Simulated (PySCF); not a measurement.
C₁₃H₂₀CuNO: geometry relaxation (part 1 of 2)

The run: geometry relaxation of C₁₃H₂₀CuNO (Cu(acnac)(cod)). Method and program: PBE0-D3(BJ)/def2-SVP geometry optimisation, gas phase (PySCF 2.14.0).

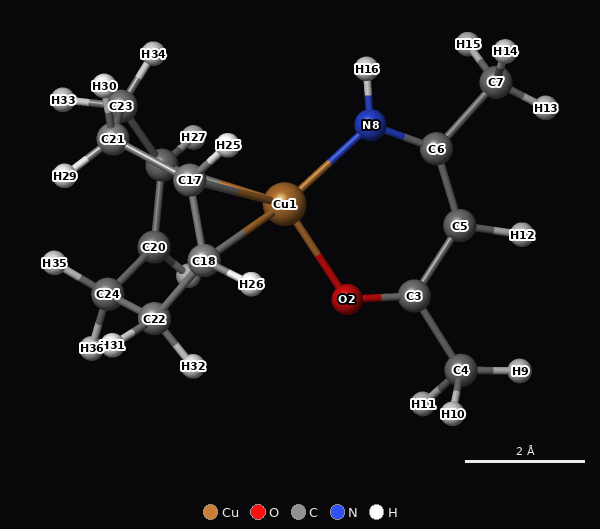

*The input geometry (ball-and-stick view, seen at a tilt; atoms are numbered from 1 in the order of the input). Sticks mark near contacts.*

## The input
```
{"job": {"xc": "PBE0", "basis": "def2-SVP", "d3": "d3bj", "grid": 1, "maxiter": 40, "shake": 0.03, "kind": "geom"}, "charge": 0, "multiplicity": 1}
Cu     0.161010     0.237400    -0.138220
O      0.230850     0.207850     1.847190
C      1.272620     0.081420     2.469150
C      1.294780     0.066270     3.995220
C      2.598370    -0.054910     1.917020
C      2.935910    -0.013700     0.574110
C      4.438510    -0.186000     0.224930
N      2.154720     0.115530    -0.429680
H      2.152890     0.057260     4.569330
H      0.623430     0.929460     4.352880
H      0.595370    -0.833490     4.312250
H      3.447530    -0.141880     2.665660
H      4.950300    -0.243850     1.081800
H      4.691850     0.695750    -0.327020
H      4.533940    -1.098230    -0.397030
H      2.600240     0.117710    -1.280910
C     -1.251500     1.512760    -1.674540
C     -1.767330     1.554720    -0.383870
C     -0.978800    -1.498720    -1.496110
C     -1.843370    -1.412220    -0.407440
C     -1.846790     0.617710    -2.809630
C     -2.863980     0.699920     0.166430
C     -1.180930    -0.772510    -2.899670
C     -3.081780    -0.673400    -0.332710
H     -0.506290     2.212040    -1.968550
H     -1.443680     2.410480     0.221510
H     -0.137930    -2.210290    -1.440130
H     -1.486260    -2.022080     0.471320
H     -2.876050     0.540160    -2.725010
H     -1.598360     1.143110    -3.779270
H     -3.831940     1.305900     0.014670
H     -2.725200     0.694390     1.226540
H     -1.866680    -1.401160    -3.415010
H     -0.236040    -0.772020    -3.350400
H     -3.589500    -0.657750    -1.301800
H     -3.710990    -1.207720     0.412560
```

The first line tells a small driver script what to run in PySCF; the rest is the geometry in Å.

Launch command:
```bash
OMP_NUM_THREADS=2 python <driver script> task.json out
```

## What the program printed
```
step   0  E = -2276.23861724  max force = 0.123111
step   1  E = -2276.29315036  max force = 0.032165
step   2  E = -2276.29269128  max force = 0.033879
step   3  E = -2276.30403586  max force = 0.011172
step   4  E = -2276.30623792  max force = 0.008348
step   5  E = -2276.30677996  max force = 0.006030
step   6  E = -2276.30742201  max force = 0.004588
step   7  E = -2276.30771972  max force = 0.004502
step   8  E = -2276.30801728  max force = 0.004136
step   9  E = -2276.30839049  max force = 0.006747
step  10  E = -2276.30879727  max force = 0.006791
step  11  E = -2276.30924633  max force = 0.004544
step  12  E = -2276.30978457  max force = 0.003367
step  13  E = -2276.31035851  max force = 0.003541
step  14  E = -2276.31079519  max force = 0.003005
step  15  E = -2276.31105892  max force = 0.002335
step  16  E = -2276.31117048  max force = 0.002472
step  17  E = -2276.31129744  max force = 0.002080
step  18  E = -2276.31136541  max force = 0.001345
step  19  E = -2276.31142091  max force = 0.000459
step  20  E = -2276.31143161  max force = 0.000368
optimisation converged
```

## Trajectory as extended XYZ (Å, eV, eV/Å), 13 of the 21 frames kept, from step=0 to step=20
```
36
Properties=species:S:1:pos:R:3:forces:R:3 step=0 energy=-61939.60769
Cu    0.1610    0.2374   -0.1382   -0.2241   0.1575  -0.6223
O     0.2308    0.2079    1.8472   -2.4310   0.2201  -0.6290
C     1.2726    0.0814    2.4691    4.8100  -0.3093   1.2764
C     1.2948    0.0663    3.9952   -6.3306  -0.4123  -0.4475
C     2.5984   -0.0549    1.9170   -0.3932   0.1304   2.0241
C     2.9359   -0.0137    0.5741    2.7205  -0.7082   0.0569
C     4.4385   -0.1860    0.2249   -3.8592  -0.3477  -2.6271
N     2.1547    0.1155   -0.4297   -3.9592   0.3451   0.9392
H     2.1529    0.0573    4.5693    2.5012  -0.1186   0.8431
H     0.6234    0.9295    4.3529    0.9415  -0.7825  -0.4189
H     0.5954   -0.8335    4.3122    1.4159   1.3168  -0.4288
H     3.4475   -0.1419    2.6657   -1.0812   0.0539  -0.9589
H     4.9503   -0.2439    1.0818    2.6521  -0.3792   3.5258
H     4.6918    0.6957   -0.3270    0.6529   0.6897  -0.6672
H     4.5339   -1.0982   -0.3970    0.2233   0.3133   0.1689
H     2.6002    0.1177   -1.2809    1.3737  -0.0234  -2.5235
C    -1.2515    1.5128   -1.6745   -1.9289  -1.7587   0.7788
C    -1.7673    1.5547   -0.3839    1.1642  -0.1952  -1.8262
C    -0.9788   -1.4987   -1.4961   -1.2871   1.1286  -0.0011
C    -1.8434   -1.4122   -0.4074    3.9021  -2.0204  -1.2516
C    -1.8468    0.6177   -2.8096    4.3760   1.1660  -0.0757
C    -2.8640    0.6999    0.1664   -1.5725   2.9521  -0.2337
C    -1.1809   -0.7725   -2.8997   -1.4497  -0.3616   3.8803
C    -3.0818   -0.6734   -0.3327   -1.0743  -0.6889   0.1922
H    -0.5063    2.2120   -1.9686    0.7337   0.8934  -0.2341
H    -1.4437    2.4105    0.2215    0.0413  -0.2475   0.2492
H    -0.1379   -2.2103   -1.4401   -0.1540   0.2934   0.0388
H    -1.4863   -2.0221    0.4713   -0.6080   0.5957  -0.6043
H    -2.8761    0.5402   -2.7250   -2.4232  -0.1248   0.2065
H    -1.5984    1.1431   -3.7793   -0.4814  -0.3480   0.7135
H    -3.8319    1.3059    0.0147    0.8886  -0.6469   0.2806
H    -2.7252    0.6944    1.2265    0.1732  -0.1272   1.1924
H    -1.8667   -1.4012   -3.4150   -0.5919  -0.9514  -1.1693
H    -0.2360   -0.7720   -3.3504    1.6539   0.2042  -1.1216
H    -3.5895   -0.6577   -1.3018   -0.2010  -0.1935  -0.0386
H    -3.7110   -1.2077    0.4126   -0.1735   0.2853  -0.4877
36
Properties=species:S:1:pos:R:3:forces:R:3 step=2 energy=-61941.07912
Cu    0.0681    0.2419   -0.1817   -0.4460   0.2418  -0.0711
O     0.0828    0.2259    1.8175   -0.4949   0.0460   1.5170
C     1.1447    0.0965    2.5036    0.8031  -0.1609  -1.7421
C     1.2393    0.0401    4.0137   -0.2910   0.4196  -0.3508
C     2.3891   -0.0351    1.8871    1.3397  -0.0926  -0.1536
C     2.8157   -0.0319    0.5325   -0.8351   0.1895  -0.3099
C     4.2862   -0.1732    0.2069    0.3833   0.2023   0.7438
N     1.9790    0.0992   -0.4800    0.3922  -0.0881  -0.4792
H     2.2845    0.0046    4.4004   -0.6437   0.0586  -0.3836
H     0.7185    0.9028    4.4205   -0.1912   0.4334   0.3575
H     0.6996   -0.8258    4.3625   -0.4075  -0.7088   0.3679
H     3.1917   -0.1387    2.5944    0.6589  -0.0882   0.2396
H     4.9291   -0.2411    1.1228   -0.4452   0.0385  -0.5964
H     4.6367    0.6891   -0.3966   -0.1247  -0.1689   0.1614
H     4.4476   -1.0769   -0.3954    0.0310  -0.1195  -0.0471
H     2.4579    0.0891   -1.3926   -0.2269   0.0012   0.5362
C    -1.2369    1.4691   -1.6657    0.7473   0.2709  -0.1521
C    -1.7322    1.5586   -0.4052   -0.0120  -0.0628   0.5159
C    -0.9298   -1.4684   -1.5067    0.6628  -0.3510  -0.1678
C    -1.7266   -1.4214   -0.4297   -0.7823   0.4682   0.4764
C    -1.7245    0.5966   -2.7796   -0.6340  -0.2830   0.0130
C    -2.8537    0.7814    0.2251    0.2908  -0.3774   0.1866
C    -1.1017   -0.8096   -2.8298   -0.0960   0.0891  -0.4958
C    -3.0336   -0.6652   -0.2947    0.2992   0.1501   0.0101
H    -0.4615    2.2032   -1.9438   -0.2093  -0.1125   0.0957
H    -1.3579    2.3801    0.2167    0.0767  -0.0193  -0.0106
H    -0.0620   -2.1291   -1.4340    0.0798  -0.0779   0.0222
H    -1.4178   -1.9962    0.4389    0.0681  -0.1759   0.2553
H    -2.8328    0.5174   -2.7285    0.3988   0.0313  -0.0498
H    -1.5004    1.1014   -3.7227   -0.0385   0.0887  -0.2667
H    -3.7910    1.3409    0.1201   -0.3131   0.1034  -0.1058
H    -2.6607    0.7526    1.3185    0.0701  -0.0634  -0.3156
H    -1.7326   -1.4644   -3.4777    0.2799   0.2295   0.0626
H    -0.1031   -0.7442   -3.3150   -0.3378  -0.0686   0.1241
H    -3.5728   -0.6741   -1.2516   -0.0018   0.0506  -0.0436
H    -3.6799   -1.1956    0.4159   -0.0507  -0.0942   0.0565
36
Properties=species:S:1:pos:R:3:forces:R:3 step=3 energy=-61941.38782
Cu    0.0824    0.2428   -0.1803   -0.4941   0.2351  -0.1152
O     0.1166    0.2223    1.8126   -0.0612   0.0213   0.5238
C     1.1985    0.0902    2.4594    0.2660  -0.1312  -0.5745
C     1.1318    0.0500    3.9714    0.0141   0.1553  -0.2415
C     2.4716   -0.0461    1.8786    0.1553   0.0375   0.0267
C     2.8378   -0.0338    0.5087   -0.2676   0.0995  -0.0483
C     4.3055   -0.1750    0.1859    0.2500   0.0779   0.2490
N     1.9909    0.0994   -0.4916    0.2105  -0.0799  -0.1488
H     2.1241    0.0152    4.4557   -0.2451   0.0223  -0.1586
H     0.5746    0.9257    4.3213   -0.0504   0.1853   0.1170
H     0.5487   -0.8218    4.2777   -0.1430  -0.2798   0.1042
H     3.2919   -0.1530    2.5808    0.1973  -0.0314   0.0895
H     4.9379   -0.2431    1.0942   -0.2346   0.0177  -0.3113
H     4.6535    0.6864   -0.4126   -0.0508  -0.0767   0.0633
H     4.4696   -1.0797   -0.4182    0.0328  -0.0555  -0.0287
H     2.4597    0.0908   -1.4006   -0.0831  -0.0022   0.2515
C    -1.2300    1.4712   -1.6524    0.5198   0.1165  -0.0684
C    -1.7148    1.5562   -0.3828    0.0692  -0.1116   0.2827
C    -0.9201   -1.4687   -1.4965    0.3272  -0.2435   0.0981
C    -1.7154   -1.4200   -0.4057   -0.2658   0.2602   0.1186
C    -1.7314    0.5992   -2.7692   -0.3277  -0.1247   0.0479
C    -2.8300    0.7749    0.2532    0.1031  -0.1576   0.1007
C    -1.1070   -0.8058   -2.8245   -0.1446   0.0647  -0.1560
C    -3.0166   -0.6663   -0.2629    0.1698   0.0804  -0.0256
H    -0.4601    2.2036   -1.9337   -0.1183  -0.0202   0.0548
H    -1.3340    2.3756    0.2383    0.0646  -0.0238  -0.0170
H    -0.0493   -2.1293   -1.4306    0.0161  -0.0364   0.0186
H    -1.4002   -1.9966    0.4660    0.0436  -0.0814   0.0880
H    -2.8321    0.5202   -2.7097    0.1749   0.0155  -0.0193
H    -1.5167    1.1061   -3.7185   -0.0477   0.0340  -0.1212
H    -3.7737    1.3359    0.1562   -0.1532   0.0243  -0.0657
H    -2.6263    0.7415    1.3396    0.0742  -0.0383  -0.1564
H    -1.7381   -1.4565   -3.4670    0.1742   0.1156  -0.0091
H    -0.1186   -0.7393   -3.3161   -0.1502  -0.0561   0.0602
H    -3.5644   -0.6734   -1.2152    0.0039   0.0376  -0.0450
H    -3.6575   -1.1987    0.4539   -0.0294  -0.0505   0.0158
36
Properties=species:S:1:pos:R:3:forces:R:3 step=5 energy=-61941.46249
Cu    0.0548    0.2583   -0.1983   -0.3101   0.2451  -0.1044
O     0.0955    0.2344    1.7864    0.1129  -0.0404  -0.1288
C     1.1891    0.0905    2.4077   -0.1236   0.0287   0.2302
C     1.0505    0.0626    3.9101    0.0127  -0.0461   0.0704
C     2.4736   -0.0425    1.8568   -0.3017   0.0340  -0.0573
C     2.8066   -0.0332    0.4802    0.2397  -0.0325   0.1269
C     4.2782   -0.1833    0.1832    0.0453  -0.0261  -0.2813
N     1.9606    0.0925   -0.5178    0.1204  -0.0612   0.1600
H     2.0149    0.0177    4.4297    0.0391  -0.0089   0.0499
H     0.5003    0.9590    4.2389    0.0060  -0.0498  -0.0132
H     0.4460   -0.8146    4.1999    0.0228   0.0850  -0.0156
H     3.3028   -0.1552    2.5588   -0.0992   0.0115  -0.0553
H     4.8872   -0.2449    1.0923   -0.0124   0.0065   0.0267
H     4.6346    0.6709   -0.4129    0.0257   0.0170  -0.0385
H     4.4567   -1.0954   -0.4101   -0.0007   0.0149  -0.0156
H     2.4276    0.0774   -1.4197    0.0394  -0.0042  -0.0302
C    -1.1838    1.4753   -1.6308    0.1349  -0.1007   0.0072
C    -1.6608    1.5457   -0.3503    0.0964  -0.0601   0.0993
C    -0.8864   -1.4752   -1.4740   -0.0146  -0.0831   0.0149
C    -1.6805   -1.4173   -0.3781    0.0173  -0.0607  -0.0208
C    -1.7316    0.6057   -2.7367    0.0357   0.0264  -0.0312
C    -2.7803    0.7635    0.2795   -0.0761   0.0371  -0.0184
C    -1.1095   -0.8016   -2.8024    0.0293   0.0514   0.0342
C    -2.9749   -0.6639   -0.2536   -0.0482  -0.0359   0.0018
H    -0.4221    2.2097   -1.9125   -0.0307   0.0345  -0.0388
H    -1.2538    2.3439    0.2810   -0.0231   0.0246   0.0010
H    -0.0077   -2.1264   -1.4095   -0.0185  -0.0089  -0.0401
H    -1.3676   -1.9920    0.5014    0.0106   0.0294  -0.0292
H    -2.8242    0.5371   -2.6477   -0.0217  -0.0070   0.0300
H    -1.5517    1.1061   -3.7019    0.0043  -0.0158   0.0229
H    -3.7319    1.3240    0.1929    0.0385  -0.0146   0.0175
H    -2.5530    0.7030    1.3547    0.0073   0.0194   0.0281
H    -1.7256   -1.4436   -3.4577   -0.0314  -0.0303   0.0014
H    -0.1337   -0.7293   -3.3064    0.0483   0.0026   0.0103
H    -3.5093   -0.6548   -1.2141    0.0262   0.0024  -0.0036
H    -3.6315   -1.2043    0.4465   -0.0009   0.0158  -0.0104
36
Properties=species:S:1:pos:R:3:forces:R:3 step=7 energy=-61941.48806
Cu    0.0287    0.2823   -0.1926   -0.0162   0.2315  -0.0087
O     0.0774    0.2471    1.7943    0.0838  -0.0511   0.0505
C     1.1679    0.0985    2.4213    0.0095  -0.0097  -0.0420
C     1.0464    0.0610    3.9276   -0.0095   0.0126  -0.0330
C     2.4485   -0.0360    1.8588    0.0456  -0.0019   0.0053
C     2.7981   -0.0332    0.4844   -0.0443   0.0035  -0.0126
C     4.2612   -0.1842    0.1377   -0.0243   0.0025   0.0330
N     1.9431    0.0902   -0.5046   -0.0234  -0.0588  -0.0111
H     2.0138   -0.0013    4.4425    0.0051  -0.0027  -0.0180
H     0.5101    0.9595    4.2689   -0.0073   0.0082  -0.0019
H     0.4306   -0.8046    4.2178   -0.0188  -0.0088  -0.0029
H     3.2741   -0.1512    2.5608    0.0132  -0.0002   0.0155
H     4.8977   -0.2445    1.0285    0.0207  -0.0019   0.0184
H     4.5970    0.6700   -0.4718   -0.0021  -0.0020   0.0042
H     4.4158   -1.0966   -0.4604    0.0002  -0.0021   0.0021
H     2.4055    0.0670   -1.4097   -0.0110   0.0105  -0.0127
C    -1.1518    1.4719   -1.6144    0.1172  -0.0843   0.0016
C    -1.6413    1.5451   -0.3346   -0.0122  -0.0664   0.0517
C    -0.8820   -1.4911   -1.4655   -0.0861  -0.0730   0.0483
C    -1.6889   -1.4295   -0.3801    0.0183  -0.0253  -0.0408
C    -1.6995    0.6036   -2.7221   -0.0103   0.0192  -0.0354
C    -2.7754    0.7653    0.2768    0.0042   0.0086  -0.0127
C    -1.0840   -0.8056   -2.7889    0.0622   0.0279  -0.0309
C    -2.9760   -0.6588   -0.2707    0.0003   0.0015   0.0158
H    -0.3998    2.2148   -1.9000   -0.0211   0.0284  -0.0184
H    -1.2431    2.3457    0.3000   -0.0551   0.0255  -0.0118
H    -0.0064   -2.1455   -1.3988   -0.0136  -0.0144   0.0025
H    -1.3862   -2.0027    0.5025   -0.0005   0.0044   0.0141
H    -2.7925    0.5379   -2.6309    0.0041   0.0059  -0.0105
H    -1.5174    1.1022   -3.6867    0.0039   0.0024   0.0004
H    -3.7207    1.3321    0.1833   -0.0087   0.0076   0.0109
H    -2.5584    0.6989    1.3545   -0.0118  -0.0059   0.0087
H    -1.6941   -1.4430   -3.4560   -0.0082   0.0028   0.0005
H    -0.0977   -0.7363   -3.2755   -0.0019   0.0112  -0.0029
H    -3.4875   -0.6349   -1.2427   -0.0025  -0.0044   0.0210
H    -3.6544   -1.1941    0.4116    0.0005  -0.0011   0.0018
36
Properties=species:S:1:pos:R:3:forces:R:3 step=8 energy=-61941.49616
Cu    0.0119    0.3108   -0.1891    0.1819   0.2127   0.0738
O     0.0790    0.2545    1.7980   -0.0108  -0.0505  -0.0010
C     1.1686    0.0998    2.4230    0.0089  -0.0036  -0.0592
C     1.0504    0.0569    3.9268   -0.0268   0.0234   0.0203
C     2.4459   -0.0350    1.8591    0.1564  -0.0129  -0.0255
C     2.7911   -0.0330    0.4840   -0.0505  -0.0073  -0.0315
C     4.2513   -0.1890    0.1238   -0.0551   0.0170   0.0784
N     1.9299    0.0920   -0.4988   -0.0765  -0.0654  -0.0623
H     2.0179   -0.0215    4.4402   -0.0141  -0.0008  -0.0195
H     0.5253    0.9604    4.2718    0.0014   0.0219   0.0107
H     0.4204   -0.7990    4.2120   -0.0204  -0.0365   0.0136
H     3.2708   -0.1528    2.5608    0.0410  -0.0040   0.0124
H     4.8952   -0.2500    1.0096    0.0209  -0.0054   0.0056
H     4.5829    0.6641   -0.4898   -0.0011  -0.0080   0.0104
H     4.3957   -1.1023   -0.4750    0.0088  -0.0082   0.0032
H     2.3858    0.0619   -1.4073   -0.0148   0.0213  -0.0025
C    -1.1313    1.4726   -1.6054    0.0401  -0.1047  -0.0253
C    -1.6384    1.5459   -0.3285   -0.0709  -0.0328   0.0433
C    -0.8894   -1.5031   -1.4595   -0.0579  -0.0578  -0.0246
C    -1.7012   -1.4398   -0.3802   -0.0138   0.0241  -0.0112
C    -1.6728    0.6055   -2.7190   -0.0104   0.0036  -0.0063
C    -2.7784    0.7666    0.2763    0.0333  -0.0079  -0.0322
C    -1.0648   -0.8066   -2.7828    0.0281   0.0003   0.0076
C    -2.9825   -0.6580   -0.2725    0.0346   0.0343   0.0048
H    -0.3919    2.2276   -1.8929   -0.0224   0.0268   0.0121
H    -1.2599    2.3577    0.3039   -0.0471   0.0279  -0.0064
H    -0.0190   -2.1638   -1.3897    0.0007  -0.0076   0.0237
H    -1.4008   -2.0112    0.5041   -0.0141  -0.0137   0.0177
H    -2.7665    0.5430   -2.6348   -0.0045   0.0100  -0.0179
H    -1.4817    1.1045   -3.6813    0.0030   0.0024  -0.0123
H    -3.7221    1.3350    0.1789   -0.0140   0.0113   0.0032
H    -2.5674    0.7018    1.3557   -0.0092  -0.0154  -0.0040
H    -1.6701   -1.4368   -3.4616    0.0138   0.0110  -0.0038
H    -0.0691   -0.7419   -3.2514   -0.0183   0.0058  -0.0048
H    -3.4868   -0.6282   -1.2475   -0.0216  -0.0039   0.0030
H    -3.6691   -1.1889    0.4046    0.0013  -0.0073   0.0064
```

Run time: the PBE0-D3(BJ)/def2-SVP geometry optimisation behind this (36 atoms in its input) took 16 min of wall time on 2 threads of Intel Xeon 6975P-C, with a peak memory of 3.7 GiB. The host was shared with other jobs, which can slow a run.
